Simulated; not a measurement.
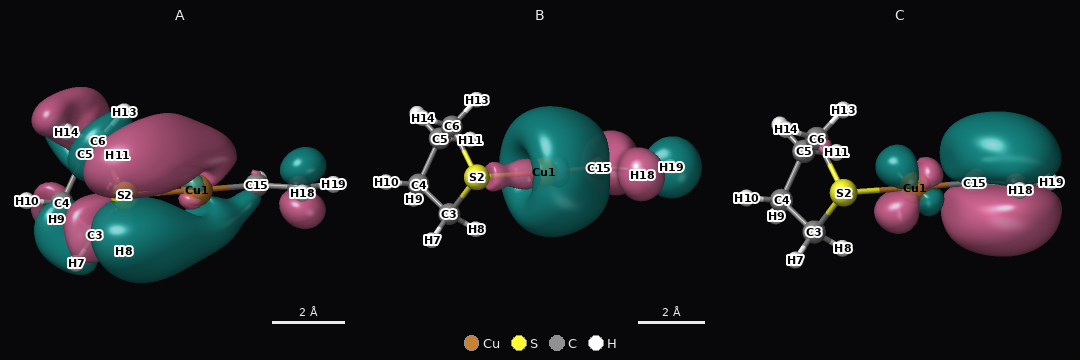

Figure. C6H11CuS (Cu(THT)(vinyl)). Three frontier orbitals at ±0.06 Å⁻³ᐟ² (teal and pink are the two phases), in no order.

Geometry: PBE-D4/def2-SVP; not at a stationary point (largest force 0.9 eV/Å).

These are results of RKS PBE0-D4/def2-TZVP, not measurements.

```xyz
19

Cu    0.3572    1.0407   -1.0994
S     0.3612    1.0750    1.1458
C     1.2729   -0.5266    1.4777
C     0.2167   -1.5431    1.9298
C    -1.1009   -1.1878    1.2298
C    -1.3043    0.3092    1.4482
H     2.0500   -0.3303    2.2413
H     1.7663   -0.8196    0.5310
H     0.5484   -2.5766    1.7003
H     0.0805   -1.4795    3.0308
H    -1.0234   -1.3899    0.1393
H    -1.9574   -1.7719    1.6261
H    -2.0222    0.7771    0.7481
H    -1.6049    0.5447    2.4900
C     0.3251    0.9613   -2.9807
C     0.5771    1.9999   -3.8112
H     0.0813    0.0022   -3.4884
H     0.8309    3.0112   -3.4425
H     0.5455    1.9039   -4.9161
```

Which picture is the HOMO−1, the HOMO and the LUMO?

Answer. C is the HOMO−1 (−6.06 eV). It lies mainly on C16 (about 40 %), C15 (about 30 %) and Cu1 (about 20 %); π-bonding across C16–C15. B is the HOMO (−5.68 eV). By Hirshfeld shares it lies mainly on Cu1 (about 55 %), C15 (about 25 %) and C16 (about 5 %). A is the LUMO (−0.48 eV). It lies mainly on S2 (about 40 %), Cu1 (about 15 %), C6 (about 15 %) and C3 (about 10 %).

What is the HOMO–LUMO gap?

Answer. 5.20 eV between the orbital energies.

Time and hardware: the PBE0-D4/def2-TZVP single point behind this (19 atoms in its input) took 15 s (wall time) on 4 threads of Intel Xeon Platinum 8581C. The command was `dft run in.yaml --threads 4 --pin off --events-out ev --progress --plain --max-ram 4787MiB`. The host was shared with other jobs. The program was a development build.
